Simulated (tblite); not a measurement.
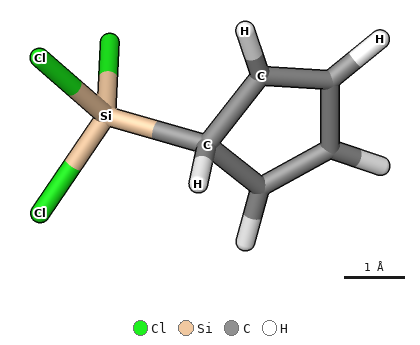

Fig. 1: The structure as given in the input (stick view, seen at a tilt). Bond lengths as drawn: Cl–Si 2.04 to 2.06 Å, C–C 1.34 to 1.52 Å, C–H 1.08 to 1.09 Å and C–Si 1.87 Å.

# Run report: C5H5Cl3Si, geometry relaxation

System: C5H5Cl3Si.
Method: GFN2-xTB geometry optimisation, gas phase (tblite 0.8.0).

Input file:
```
{"job": {"xc": "GFN2-xTB", "basis": "xTB", "kind": "relax"}, "charge": 0, "multiplicity": 1}
Cl     2.972200     1.846000     0.198900
Si     1.972500     0.101600    -0.185000
Cl     3.165800    -1.395700     0.585600
Cl     1.969200    -0.135200    -2.212200
C      0.269500     0.083700     0.594300
C     -0.556800    -1.170800     0.349200
C     -1.731000    -0.848700    -0.203500
C     -1.810400     0.578300    -0.363700
C     -0.684800     1.143900     0.079500
H      0.378900     0.218800     1.674900
H     -0.243800    -2.176600     0.605800
H     -2.523200    -1.544200    -0.465700
H     -2.680900     1.086300    -0.767200
H     -0.497900     2.212100     0.087000
```

The first line tells a small driver script what to run in tblite; the rest is the geometry in Å.

Launch command:
```bash
OMP_NUM_THREADS=1 python <driver script> task.json out
```

Log:
```
step      E/eV     max force
  0    -781.34213    1.502
  1    -781.39179    0.531
  2    -781.40592    0.271
  3    -781.41076    0.219
  4    -781.41894    0.235
  5    -781.42432    0.284
  6    -781.43052    0.217
  7    -781.43399    0.166
  8    -781.43641    0.117
  9    -781.43819    0.093
 10    -781.43987    0.127
 11    -781.44143    0.114
 12    -781.44323    0.130
 13    -781.44490    0.106
 14    -781.44601    0.066
 15    -781.44663    0.059
 16    -781.44709    0.053
 17    -781.44767    0.062
 18    -781.44848    0.075
 19    -781.44961    0.090
 20    -781.45101    0.108
 21    -781.45241    0.094
 22    -781.45356    0.091
 23    -781.45464    0.086
 24    -781.45597    0.120
 25    -781.45776    0.170
 26    -781.46012    0.180
 27    -781.46255    0.127
 28    -781.46420    0.072
 29    -781.46493    0.063
 30    -781.46530    0.045
 31    -781.46555    0.033
 32    -781.46571    0.031
 33    -781.46583    0.028
 34    -781.46596    0.032
 35    -781.46609    0.025
 36    -781.46618    0.028
 37    -781.46623    0.017
 38    -781.46626    0.012
 39    -781.46628    0.014
 40    -781.46631    0.017
 41    -781.46633    0.012
 42    -781.46634    0.007
 43    -781.46635    0.006
 44    -781.46635    0.009
 45    -781.46636    0.009
 46    -781.46637    0.007
 47    -781.46637    0.005
 48    -781.46638    0.004
 49    -781.46638    0.004
 50    -781.46638    0.002
```

Trajectory as extended XYZ (Å, eV, eV/Å), 12 frames, from step=0 to step=50:
```
14
Properties=species:S:1:pos:R:3:forces:R:3 step=0 energy=-781.34213
Cl    2.9722    1.8460    0.1989   -0.2650  -0.1900   0.0030
Si    1.9725    0.1016   -0.1850    1.2240  -0.1380  -0.5120
Cl    3.1658   -1.3957    0.5856   -0.3740   0.2740  -0.1120
Cl    1.9692   -0.1352   -2.2122   -0.1580   0.0230   0.3390
C     0.2695    0.0837    0.5943   -1.4940  -0.1370   0.0730
C    -0.5568   -1.1708    0.3492    0.4820  -0.0830   0.1440
C    -1.7310   -0.8487   -0.2035   -0.2570  -0.3040  -0.0330
C    -1.8104    0.5783   -0.3637   -0.4590   0.0780  -0.2250
C    -0.6848    1.1439    0.0795    0.3550   0.3270   0.0850
H     0.3789    0.2188    1.6749    0.0550  -0.0130   0.0090
H    -0.2438   -2.1766    0.6058    0.1190   0.4000  -0.0270
H    -2.5232   -1.5442   -0.4657    0.2610   0.2620   0.0540
H    -2.6809    1.0863   -0.7672    0.3140  -0.1130   0.1060
H    -0.4979    2.2121    0.0870    0.1980  -0.3860   0.0950
14
Properties=species:S:1:pos:R:3:forces:R:3 step=4 energy=-781.41894
Cl    2.9515    1.8391    0.2023   -0.0840   0.0600   0.0460
Si    2.0079    0.0934   -0.1994   -0.2250   0.0580   0.0350
Cl    3.1396   -1.3839    0.5825   -0.0370  -0.1120   0.0770
Cl    1.9526   -0.1355   -2.1979   -0.1180  -0.0240  -0.0700
C     0.2407    0.0829    0.5918    0.0140  -0.0170  -0.0700
C    -0.5527   -1.1677    0.3496    0.0140   0.0940  -0.0250
C    -1.7341   -0.8520   -0.2021    0.1380  -0.0240   0.0470
C    -1.8187    0.5737   -0.3692    0.1410   0.0850   0.0500
C    -0.6893    1.1430    0.0785    0.0540  -0.0730   0.0040
H     0.3819    0.2171    1.6705    0.0240   0.0010  -0.0380
H    -0.2219   -2.1543    0.6095    0.1480   0.0170   0.0430
H    -2.5148   -1.5355   -0.4674   -0.0930  -0.0900  -0.0570
H    -2.6711    1.0851   -0.7685   -0.0920   0.0460  -0.0840
H    -0.4723    2.1942    0.0977    0.1170  -0.0200   0.0420
14
Properties=species:S:1:pos:R:3:forces:R:3 step=9 energy=-781.43819
Cl    2.9123    1.8485    0.2163   -0.0600   0.0020   0.0030
Si    1.9877    0.0960   -0.2046    0.0510  -0.0450  -0.0210
Cl    3.1043   -1.3979    0.5969   -0.0840   0.0280  -0.0180
Cl    1.9084   -0.1417   -2.2034   -0.0650  -0.0060  -0.0030
C     0.2387    0.0817    0.5865    0.0810   0.0170   0.0370
C    -0.5442   -1.1652    0.3466    0.0010  -0.0440   0.0210
C    -1.7274   -0.8547   -0.2033   -0.0120   0.0310  -0.0450
C    -1.8119    0.5787   -0.3709   -0.0110  -0.0550  -0.0380
C    -0.6799    1.1409    0.0767   -0.0040   0.0490   0.0140
H     0.3905    0.2165    1.6607    0.0090   0.0080   0.0770
H    -0.1718   -2.1335    0.6209   -0.0340  -0.0490  -0.0260
H    -2.5134   -1.5387   -0.4765    0.0730   0.0410   0.0100
H    -2.6683    1.0867   -0.7824    0.0840  -0.0350   0.0180
H    -0.4256    2.1822    0.1144   -0.0310   0.0590  -0.0300
14
Properties=species:S:1:pos:R:3:forces:R:3 step=13 energy=-781.44490
Cl    2.8796    1.8555    0.2228   -0.0080  -0.0190  -0.0350
Si    1.9836    0.0915   -0.2131   -0.0540   0.0410   0.0140
Cl    3.0716   -1.4049    0.6015    0.0220  -0.0320  -0.0160
Cl    1.8696   -0.1466   -2.2104   -0.0250   0.0020   0.0280
C     0.2454    0.0836    0.5979   -0.0180   0.0130   0.0160
C    -0.5358   -1.1684    0.3505    0.0500   0.0840   0.0400
C    -1.7132   -0.8531   -0.2103    0.0650  -0.0190   0.0420
C    -1.7963    0.5773   -0.3761    0.0650   0.0330   0.0170
C    -0.6704    1.1477    0.0806    0.0100  -0.0740   0.0400
H     0.3974    0.2188    1.6745    0.0090  -0.0070  -0.0250
H    -0.1636   -2.1411    0.6176   -0.0560   0.0390  -0.0190
H    -2.4982   -1.5350   -0.4807    0.0030  -0.0170  -0.0470
H    -2.6505    1.0808   -0.7879   -0.0170   0.0330  -0.0520
H    -0.4198    2.1935    0.1111   -0.0440  -0.0770  -0.0040
14
Properties=species:S:1:pos:R:3:forces:R:3 step=18 energy=-781.44848
Cl    2.8663    1.8576    0.2147    0.0260   0.0110  -0.0240
Si    1.9736    0.0943   -0.2125    0.0410  -0.0570   0.0240
Cl    3.0620   -1.4144    0.5954   -0.0140   0.0430  -0.0490
Cl    1.8431   -0.1483   -2.2066   -0.0230   0.0000   0.0060
C     0.2463    0.0863    0.6117    0.0330   0.0010   0.0100
C    -0.5294   -1.1621    0.3593   -0.0430  -0.0420   0.0160
C    -1.7024   -0.8517   -0.2102   -0.0350  -0.0070  -0.0390
C    -1.7877    0.5772   -0.3788   -0.0320  -0.0100  -0.0210
C    -0.6670    1.1436    0.0896   -0.0210   0.0490   0.0140
H     0.4066    0.2204    1.6844    0.0050   0.0090   0.0480
H    -0.1699   -2.1392    0.6163    0.0330  -0.0290   0.0450
H    -2.4804   -1.5355   -0.4942   -0.0070  -0.0350  -0.0330
H    -2.6358    1.0833   -0.8026    0.0090   0.0050  -0.0290
H    -0.4260    2.1879    0.1114    0.0280   0.0610   0.0330
14
Properties=species:S:1:pos:R:3:forces:R:3 step=22 energy=-781.45356
Cl    2.8525    1.8656    0.1862    0.0190  -0.0550  -0.0120
Si    1.9593    0.0903   -0.2046   -0.0330   0.0340  -0.0320
Cl    3.0483   -1.4279    0.5676    0.0340   0.0200  -0.0050
Cl    1.7799   -0.1515   -2.1957   -0.0160  -0.0010  -0.0110
C     0.2411    0.0894    0.6461   -0.0180   0.0090  -0.0100
C    -0.5320   -1.1607    0.3802    0.0190   0.0300   0.0300
C    -1.6912   -0.8520   -0.2209    0.0610  -0.0300  -0.0250
C    -1.7772    0.5777   -0.3882    0.0850   0.0080  -0.0230
C    -0.6688    1.1465    0.1105    0.0140  -0.0050   0.0290
H     0.4280    0.2269    1.7161   -0.0860  -0.0110  -0.0270
H    -0.1679   -2.1385    0.6351   -0.0160   0.0190   0.0450
H    -2.4442   -1.5496   -0.5372   -0.0490   0.0180  -0.0180
H    -2.6028    1.0912   -0.8472   -0.0140  -0.0440   0.0080
H    -0.4257    2.1921    0.1298    0.0000   0.0080   0.0510
14
Properties=species:S:1:pos:R:3:forces:R:3 step=27 energy=-781.46255
Cl    2.8549    1.8517    0.1353    0.0290   0.0270   0.0230
Si    1.9250    0.0920   -0.2051    0.0140  -0.0730   0.0120
Cl    3.0515   -1.4297    0.5173   -0.0200   0.0500  -0.0020
Cl    1.6796   -0.1565   -2.1880   -0.0410  -0.0040  -0.0250
C     0.2292    0.0967    0.6958    0.0330  -0.0210   0.0070
C    -0.5322   -1.1554    0.4171    0.0040  -0.0480  -0.1010
C    -1.6555   -0.8577   -0.2547   -0.0180   0.0650   0.0200
C    -1.7368    0.5742   -0.4200   -0.0720  -0.0030   0.0030
C    -0.6675    1.1540    0.1474   -0.0020  -0.0210  -0.1000
H     0.4147    0.2323    1.7616    0.0110   0.0030   0.0620
H    -0.1762   -2.1292    0.6949   -0.0040  -0.0060   0.0490
H    -2.4029   -1.5505   -0.6068    0.0940   0.0780   0.0350
H    -2.5538    1.0756   -0.9069    0.0090  -0.0010  -0.0150
H    -0.4307    2.2018    0.1899   -0.0380  -0.0460   0.0320
14
Properties=species:S:1:pos:R:3:forces:R:3 step=31 energy=-781.46555
Cl    2.8519    1.8495    0.1183    0.0060  -0.0160   0.0110
Si    1.9115    0.0876   -0.2056    0.0130   0.0270  -0.0110
Cl    3.0458   -1.4290    0.4992    0.0180  -0.0040   0.0190
Cl    1.6273   -0.1596   -2.1858   -0.0290   0.0000   0.0100
C     0.2272    0.0976    0.7174    0.0020   0.0010  -0.0180
C    -0.5274   -1.1554    0.4237    0.0110   0.0050   0.0100
C    -1.6394   -0.8539   -0.2643    0.0040  -0.0120   0.0010
C    -1.7247    0.5746   -0.4308    0.0070   0.0050   0.0030
C    -0.6642    1.1529    0.1537    0.0090   0.0040   0.0070
H     0.4142    0.2347    1.7848   -0.0020  -0.0070  -0.0320
H    -0.1799   -2.1267    0.7215   -0.0130  -0.0070   0.0040
H    -2.3742   -1.5452   -0.6333   -0.0130  -0.0230  -0.0030
H    -2.5318    1.0723   -0.9363   -0.0040   0.0150  -0.0080
H    -0.4370    2.2002    0.2154   -0.0090   0.0120   0.0060
14
Properties=species:S:1:pos:R:3:forces:R:3 step=36 energy=-781.46618
Cl    2.8581    1.8464    0.1199    0.0140   0.0110   0.0060
Si    1.9142    0.0898   -0.2071   -0.0070  -0.0250   0.0100
Cl    3.0518   -1.4260    0.5013   -0.0030   0.0170  -0.0020
Cl    1.6120   -0.1599   -2.1837   -0.0100   0.0000   0.0030
C     0.2285    0.0976    0.7144    0.0000  -0.0010   0.0050
C    -0.5265   -1.1556    0.4234   -0.0090   0.0010  -0.0080
C    -1.6380   -0.8548   -0.2661   -0.0040   0.0040  -0.0100
C    -1.7233    0.5746   -0.4328    0.0020  -0.0020  -0.0080
C    -0.6638    1.1534    0.1534   -0.0020  -0.0040  -0.0020
H     0.4136    0.2332    1.7810    0.0130   0.0030   0.0080
H    -0.1851   -2.1273    0.7277    0.0040   0.0060  -0.0080
H    -2.3719   -1.5481   -0.6354   -0.0010   0.0010   0.0070
H    -2.5286    1.0745   -0.9403    0.0020  -0.0050   0.0070
H    -0.4417    2.2018    0.2220    0.0010  -0.0060  -0.0080
14
Properties=species:S:1:pos:R:3:forces:R:3 step=40 energy=-781.46631
Cl    2.8598    1.8465    0.1211   -0.0020  -0.0140  -0.0010
Si    1.9136    0.0886   -0.2063    0.0000   0.0170  -0.0020
Cl    3.0522   -1.4241    0.5021    0.0070  -0.0010   0.0030
Cl    1.6064   -0.1599   -2.1823   -0.0040   0.0010   0.0040
C     0.2284    0.0974    0.7150   -0.0020   0.0000   0.0040
C    -0.5270   -1.1553    0.4228    0.0040  -0.0010   0.0030
C    -1.6378   -0.8547   -0.2677    0.0020  -0.0020   0.0020
C    -1.7224    0.5744   -0.4343   -0.0020   0.0010   0.0000
C    -0.6637    1.1529    0.1535    0.0000   0.0000  -0.0020
H     0.4163    0.2333    1.7813   -0.0010  -0.0010   0.0030
H    -0.1852   -2.1266    0.7268    0.0030  -0.0050  -0.0050
H    -2.3717   -1.5490   -0.6350   -0.0040   0.0040  -0.0010
H    -2.5276    1.0747   -0.9407   -0.0050   0.0010  -0.0030
H    -0.4419    2.2013    0.2214    0.0040   0.0010  -0.0050
14
Properties=species:S:1:pos:R:3:forces:R:3 step=45 energy=-781.46636
Cl    2.8620    1.8444    0.1217    0.0040   0.0070   0.0010
Si    1.9134    0.0896   -0.2058   -0.0010  -0.0090   0.0020
Cl    3.0545   -1.4223    0.5029   -0.0010   0.0030  -0.0020
Cl    1.6030   -0.1597   -2.1810   -0.0020   0.0000   0.0000
C     0.2280    0.0975    0.7154    0.0000  -0.0010  -0.0010
C    -0.5269   -1.1555    0.4228    0.0000   0.0010   0.0000
C    -1.6378   -0.8549   -0.2677   -0.0010   0.0010   0.0030
C    -1.7227    0.5742   -0.4347    0.0020   0.0020   0.0040
C    -0.6639    1.1528    0.1530    0.0030   0.0000   0.0030
H     0.4163    0.2331    1.7819   -0.0070   0.0000  -0.0020
H    -0.1845   -2.1273    0.7253    0.0010   0.0010  -0.0020
H    -2.3726   -1.5482   -0.6349    0.0000  -0.0020  -0.0020
H    -2.5282    1.0745   -0.9411    0.0010  -0.0030  -0.0010
H    -0.4412    2.2011    0.2199    0.0010   0.0000  -0.0030
14
Properties=species:S:1:pos:R:3:forces:R:3 step=50 energy=-781.46638
Cl    2.8633    1.8443    0.1219   -0.0010   0.0000  -0.0010
Si    1.9135    0.0893   -0.2053    0.0010   0.0020   0.0010
Cl    3.0554   -1.4215    0.5031    0.0000  -0.0020   0.0000
Cl    1.6015   -0.1595   -2.1804   -0.0010   0.0000   0.0010
C     0.2280    0.0973    0.7154    0.0010   0.0010   0.0000
C    -0.5269   -1.1556    0.4226    0.0000   0.0000  -0.0010
C    -1.6382   -0.8548   -0.2671    0.0000   0.0000  -0.0010
C    -1.7228    0.5743   -0.4340   -0.0010  -0.0010  -0.0010
C    -0.6637    1.1529    0.1531   -0.0010   0.0000  -0.0020
H     0.4148    0.2330    1.7820   -0.0010   0.0000   0.0020
H    -0.1838   -2.1274    0.7240    0.0000   0.0000   0.0000
H    -2.3730   -1.5479   -0.6350    0.0010   0.0000   0.0010
H    -2.5282    1.0739   -0.9412    0.0010   0.0010   0.0020
H    -0.4405    2.2011    0.2186    0.0010   0.0000   0.0000
```

Results in brief:

- outcome: converged
- total energy: −781.4664 eV
- hardware: 1 CPU thread, shared host
- peak memory: 0.18 GiB

The GFN2-xTB geometry optimisation behind this (14 atoms in its input) took 0.5 s of wall time on one thread of Arm Neoverse V2. The machine was shared with other jobs, which can slow a run.
